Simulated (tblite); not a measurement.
Run report: C2H6O3Zn2, geometry relaxation (part 1 of 2)

The run: geometry relaxation of C2H6O3Zn2. Method and program: GFN2-xTB geometry optimisation, gas phase (tblite 0.8.0).

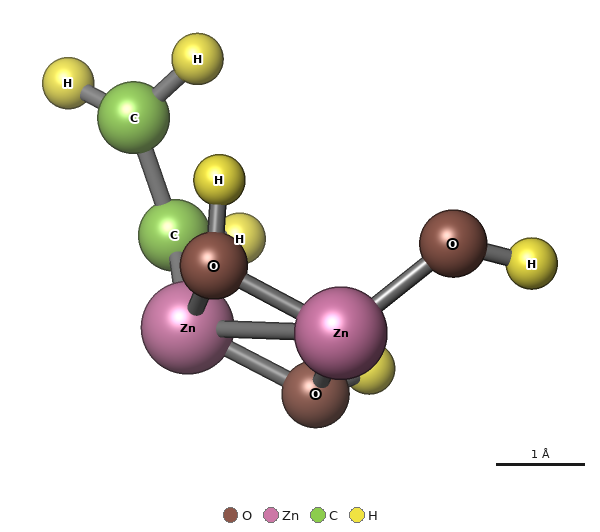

Figure 1. The structure as given in the input (ball-and-stick view, seen at a tilt). Sticks mark near contacts.

### The input
```
{"job": {"kind": "relax", "xc": "GFN2-xTB", "basis": "xTB"}, "charge": 0, "multiplicity": 1}
O     -1.636768    -1.146159    -1.072207
Zn    -1.715201    -0.229965     0.293670
O     -0.410253    -0.422906     1.285488
Zn     0.027341     1.160724     1.066237
C      1.494968     1.364554     0.362632
C      2.485822     0.310128     0.555325
O     -1.270838     1.345240     0.058943
H     -2.092089    -0.956815    -1.900287
H      0.253602    -1.066437     0.961000
H      1.487392     1.779664    -0.590874
H      2.398256    -0.529337    -0.081110
H      3.444972     0.605218     0.821524
H     -0.999644     1.537230    -0.852351
```

The first line tells a small driver script what to run in tblite; the rest is the geometry in Å.

Machine: 1 CPU thread, shared host.

Command:
```bash
OMP_NUM_THREADS=1 python <driver script> task.json out
```

### What the program printed
```
step      E/eV     max force
  0    -555.18858    9.126
  1    -557.02149    3.537
  2    -558.18717    2.326
  3    -558.98788    1.763
  4    -559.26227    1.713
  5    -559.54927    1.285
  6    -559.73206    1.287
  7    -559.97462    1.351
  8    -560.21304    1.479
  9    -560.32020    1.285
 10    -560.45012    1.260
 11    -560.57991    1.319
 12    -560.65147    0.812
 13    -560.69855    0.626
 14    -560.74140    0.642
 15    -560.81262    0.773
 16    -560.86047    0.504
 17    -560.89161    0.507
 18    -560.92197    0.863
 19    -560.95911    0.974
 20    -560.99533    0.486
 21    -561.01122    0.342
 22    -561.02995    0.453
 23    -561.04608    0.465
 24    -561.06201    0.506
 25    -561.08327    0.558
 26    -561.11167    0.608
 27    -561.14305    0.546
 28    -561.16675    0.445
 29    -561.18615    0.554
 30    -561.20408    0.683
 31    -561.23462    0.435
 32    -561.26292    0.464
 33    -561.27435    0.324
 34    -561.29235    0.547
 35    -561.31186    0.311
 36    -561.32205    0.714
 37    -561.34223    0.331
 38    -561.35710    0.291
 39    -561.37004    0.345
 40    -561.38048    0.223
 41    -561.38572    0.546
 42    -561.39623    0.449
 43    -561.40504    0.318
 44    -561.41703    0.446
 45    -561.42062    0.277
 46    -561.42626    0.160
 47    -561.43130    0.233
 48    -561.43529    0.200
 49    -561.44123    0.135
 50    -561.44444    0.162
 51    -561.44835    0.155
 52    -561.45211    0.164
 53    -561.45578    0.173
 54    -561.45873    0.179
 55    -561.46304    0.186
 56    -561.46625    0.170
 57    -561.46907    0.109
 58    -561.47014    0.192
 59    -561.47224    0.130
 60    -561.47392    0.189
 61    -561.47737    0.138
 62    -561.47848    0.113
 63    -561.47971    0.088
 64    -561.48097    0.094
 65    -561.48230    0.074
 66    -561.48328    0.102
 67    -561.48401    0.057
 68    -561.48472    0.075
 69    -561.48572    0.095
 70    -561.48714    0.117
 71    -561.48892    0.129
 72    -561.49082    0.133
 73    -561.49283    0.128
 74    -561.49485    0.118
 75    -561.49685    0.141
 76    -561.49926    0.205
 77    -561.50298    0.177
 78    -561.50734    0.260
 79    -561.50996    0.112
 80    -561.51256    0.220
 81    -561.51548    0.126
 82    -561.51862    0.275
 83    -561.52225    0.232
 84    -561.52813    0.229
 85    -561.53116    0.199
 86    -561.53394    0.316
 87    -561.53837    0.166
 88    -561.54211    0.110
 89    -561.54571    0.227
 90    -561.54851    0.163
 91    -561.55070    0.167
 92    -561.55361    0.143
 93    -561.55604    0.132
 94    -561.56074    0.178
 95    -561.56384    0.224
 96    -561.56939    0.241
 97    -561.57360    0.154
 98    -561.57597    0.192
 99    -561.57610    0.230
100    -561.57926    0.122
101    -561.58082    0.103
102    -561.58360    0.134
103    -561.58647    0.234
104    -561.59015    0.194
105    -561.59484    0.189
106    -561.60007    0.317
107    -561.60063    0.388
108    -561.60519    0.129
109    -561.60684    0.111
110    -561.60899    0.124
111    -561.61037    0.131
112    -561.61229    0.101
113    -561.61302    0.110
114    -561.61400    0.075
115    -561.61515    0.071
116    -561.61589    0.060
117    -561.61638    0.075
118    -561.61677    0.069
119    -561.61711    0.071
120    -561.61749    0.053
121    -561.61790    0.058
122    -561.61835    0.055
123    -561.61872    0.055
124    -561.61899    0.042
125    -561.61917    0.067
126    -561.61935    0.055
127    -561.61956    0.062
128    -561.61982    0.043
129    -561.62005    0.036
130    -561.62023    0.031
131    -561.62035    0.031
132    -561.62049    0.057
133    -561.62063    0.037
134    -561.62084    0.023
135    -561.62097    0.043
136    -561.62103    0.019
137    -561.62109    0.020
138    -561.62116    0.022
139    -561.62124    0.026
140    -561.62140    0.027
141    -561.62156    0.027
142    -561.62168    0.021
143    -561.62176    0.021
144    -561.62181    0.020
145    -561.62187    0.018
146    -561.62192    0.024
147    -561.62198    0.019
148    -561.62204    0.028
149    -561.62212    0.025
150    -561.62223    0.029
151    -561.62236    0.029
152    -561.62252    0.030
153    -561.62272    0.037
154    -561.62291    0.039
155    -561.62306    0.052
156    -561.62315    0.030
157    -561.62324    0.033
158    -561.62332    0.036
159    -561.62338    0.030
160    -561.62342    0.018
161    -561.62346    0.016
162    -561.62349    0.013
163    -561.62353    0.011
164    -561.62356    0.013
165    -561.62359    0.019
166    -561.62363    0.022
167    -561.62368    0.018
168    -561.62374    0.017
169    -561.62380    0.025
170    -561.62385    0.031
171    -561.62391    0.037
172    -561.62396    0.039
173    -561.62401    0.030
174    -561.62407    0.022
175    -561.62414    0.022
176    -561.62423    0.020
177    -561.62431    0.025
178    -561.62438    0.032
179    -561.62445    0.032
180    -561.62451    0.033
181    -561.62461    0.045
182    -561.62472    0.042
183    -561.62481    0.029
184    -561.62487    0.021
185    -561.62493    0.022
186    -561.62497    0.025
187    -561.62502    0.023
188    -561.62507    0.015
189    -561.62510    0.014
190    -561.62512    0.011
191    -561.62514    0.014
192    -561.62515    0.012
193    -561.62518    0.013
194    -561.62521    0.016
195    -561.62525    0.019
196    -561.62531    0.025
197    -561.62538    0.022
198    -561.62544    0.013
199    -561.62547    0.014
200    -561.62550    0.012
201    -561.62550    0.012
202    -561.62597    0.021
203    -561.62559    0.180
204    -561.62638    0.036
205    -561.62657    0.014
206    -561.62665    0.118
207    -561.62693    0.016
208    -561.62707    0.043
209    -561.62691    0.124
210    -561.62727    0.044
211    -561.62720    0.074
212    -561.62744    0.028
213    -561.62737    0.109
214    -561.62755    0.025
215    -561.62760    0.017
216    -561.62749    0.104
217    -561.62767    0.046
218    -561.62769    0.049
219    -561.62779    0.021
220    -561.62777    0.031
221    -561.62782    0.012
222    -561.62783    0.013
223    -561.62784    0.014
224    -561.62785    0.014
225    -561.62785    0.005
```

### Trajectory as extended XYZ (Å, eV, eV/Å), 17 of the 26 frames kept, from step=0 to step=225
```
13
Properties=species:S:1:pos:R:3:forces:R:3 step=0 energy=-555.18858
O    -1.6368   -1.1462   -1.0722   -0.3340  -0.6260  -1.5110
Zn   -1.7152   -0.2300    0.2937   -2.5890  -1.9450  -0.7510
O    -0.4103   -0.4229    1.2855    1.5560  -3.8330   2.5190
Zn    0.0273    1.1607    1.0662   -2.9980   2.0380   5.1020
C     1.4950    1.3646    0.3626    9.0880   0.4590  -0.6880
C     2.4858    0.3101    0.5553   -2.2750   1.8420  -0.9830
O    -1.2708    1.3452    0.0589   -2.0490   3.5920  -2.4710
H    -2.0921   -0.9568   -1.9003    0.0660  -0.2390   0.3950
H     0.2536   -1.0664    0.9610   -0.4740   0.0160   0.4070
H     1.4874    1.7797   -0.5909   -1.1440  -0.7990  -2.4750
H     2.3983   -0.5293   -0.0811    0.7050  -0.3580  -1.7310
H     3.4450    0.6052    0.8215    0.7900  -0.3440   2.1370
H    -0.9996    1.5372   -0.8524   -0.3430   0.1980   0.0520
13
Properties=species:S:1:pos:R:3:forces:R:3 step=18 energy=-560.92197
O    -1.6870   -1.3085   -1.2730   -0.0820   0.2320   0.1970
Zn   -1.6615   -0.3122    0.1823    0.0350  -0.1030  -0.3390
O    -0.4513   -0.5060    1.5843   -0.0380   0.0580   0.0000
Zn    0.1358    1.4914    1.3602   -0.4390  -0.3000  -0.0980
C     1.6029    1.1319    0.1400    0.2850   0.3410  -0.7400
C     2.6684    0.3910    0.3342   -0.3070   0.2930   0.2170
O    -1.4866    1.6070    0.0771    0.1020  -0.1610   0.1180
H    -2.2674   -1.0561   -1.9910    0.0290  -0.0570   0.1130
H     0.2429   -1.1243    1.3335   -0.1300  -0.0350   0.1910
H     1.3100    1.4049   -0.8805    0.1870  -0.0230   0.2660
H     3.3087    0.0824   -0.4582    0.2440  -0.1920  -0.5280
H     2.9653    0.0907    1.3079    0.2720  -0.2030   0.5460
H    -1.2128    1.8590   -0.8088   -0.1600   0.1490   0.0580
13
Properties=species:S:1:pos:R:3:forces:R:3 step=27 energy=-561.14305
O    -1.7154   -1.3289   -1.2974   -0.0810   0.0690   0.0580
Zn   -1.6228   -0.3147    0.1007   -0.1350  -0.3080  -0.2160
O    -0.5683   -0.5310    1.6259    0.1080   0.2350  -0.0400
Zn    0.1253    1.3156    1.1666   -0.0580   0.1140   0.1600
C     1.7397    1.1784    0.0742   -0.1380   0.0370  -0.5270
C     2.7804    0.4163    0.3260   -0.1160   0.0660  -0.1590
O    -1.5367    1.5523    0.0753    0.2120   0.2180   0.0160
H    -2.3595   -1.1147   -1.9699    0.0290  -0.0490   0.0240
H     0.1096   -1.2095    1.6474   -0.1560  -0.1880   0.0330
H     1.5823    1.4619   -0.9667    0.0110   0.2210   0.1750
H     3.4600    0.1696   -0.4803    0.1390  -0.1030   0.2390
H     2.9530    0.0431    1.3110    0.4200  -0.1980   0.1990
H    -1.4800    2.1127   -0.7049   -0.2350  -0.1150   0.0380
13
Properties=species:S:1:pos:R:3:forces:R:3 step=45 energy=-561.42062
O    -1.9372   -1.4713   -1.2810   -0.0790  -0.1400  -0.0150
Zn   -1.7223   -0.3507   -0.0086    0.0210  -0.0310   0.0220
O    -0.5383   -0.5082    1.4196   -0.0410   0.1330  -0.0770
Zn    0.2607    1.2467    0.9516    0.0000   0.0570  -0.0550
C     1.9918    1.2205   -0.0116   -0.1630  -0.0760   0.0890
C     3.0075    0.4435    0.3086   -0.1080   0.1020  -0.2340
O    -1.4367    1.5076   -0.0993    0.1250  -0.1140   0.0010
H    -2.4911   -1.2521   -2.0245   -0.0340   0.0310  -0.0550
H    -0.4539   -1.1986    2.0748    0.0230  -0.1040   0.1010
H     1.9527    1.7118   -0.9778    0.1880  -0.0160   0.1010
H     3.8306    0.3094   -0.3812    0.0560   0.0080   0.0110
H     3.0768   -0.1013    1.2327    0.0260   0.0290   0.0700
H    -2.0730    2.1939   -0.2954   -0.0130   0.1200   0.0420
13
Properties=species:S:1:pos:R:3:forces:R:3 step=54 energy=-561.45873
O    -2.0945   -1.5680   -1.2561   -0.1180   0.0190  -0.0400
Zn   -1.7436   -0.3997   -0.0441    0.0450   0.0110   0.0200
O    -0.5640   -0.5031    1.3995   -0.0400  -0.0120   0.0650
Zn    0.2593    1.2478    0.8666    0.0450  -0.1130   0.0210
C     2.0257    1.2175   -0.0196    0.0170   0.1070   0.0710
C     3.0466    0.4491    0.3014    0.0060   0.0460   0.0060
O    -1.4205    1.4867   -0.1655   -0.0920   0.1000  -0.0280
H    -2.5157   -1.2645   -2.0591    0.0290  -0.0150   0.0520
H    -0.5381   -1.1366    2.1220    0.0280   0.0620  -0.0960
H     2.0830    1.7839   -0.9391   -0.0130  -0.0090  -0.0610
H     3.9047    0.3783   -0.3547    0.0370  -0.0040   0.0130
H     3.1046   -0.1277    1.2086   -0.0440  -0.0450  -0.0080
H    -2.0800    2.1874   -0.1520    0.0990  -0.1480  -0.0170
13
Properties=species:S:1:pos:R:3:forces:R:3 step=72 energy=-561.49082
O    -2.4600   -1.5726   -1.1549   -0.0030  -0.0950   0.0920
Zn   -1.7602   -0.4438   -0.0701   -0.0080   0.0310   0.0000
O    -0.6388   -0.4766    1.4166    0.0500  -0.0070  -0.0060
Zn    0.2941    1.1922    0.7958    0.0420  -0.0240  -0.0220
C     2.0963    1.2929   -0.0087    0.0350  -0.0250  -0.0090
C     3.0963    0.4964    0.3157    0.0000  -0.0290  -0.0020
O    -1.3414    1.4120   -0.3177   -0.0250  -0.0470   0.0150
H    -2.5676   -1.2725   -2.0531   -0.0480   0.0490  -0.0820
H    -0.5194   -1.1527    2.0868    0.0080   0.0070  -0.0160
H     2.2147    1.9227   -0.8823   -0.0240   0.0320   0.0610
H     4.0097    0.4767   -0.2662   -0.0090   0.0230   0.0010
H     3.0710   -0.1720    1.1601    0.0210   0.0000   0.0260
H    -2.0271    2.0486   -0.1140   -0.0400   0.0840  -0.0590
```

Cost: the GFN2-xTB geometry optimisation behind this (13 atoms in its input) needed 2.4 s of wall time on one thread of Arm Neoverse V1. The machine was shared with other jobs, which can slow a run.
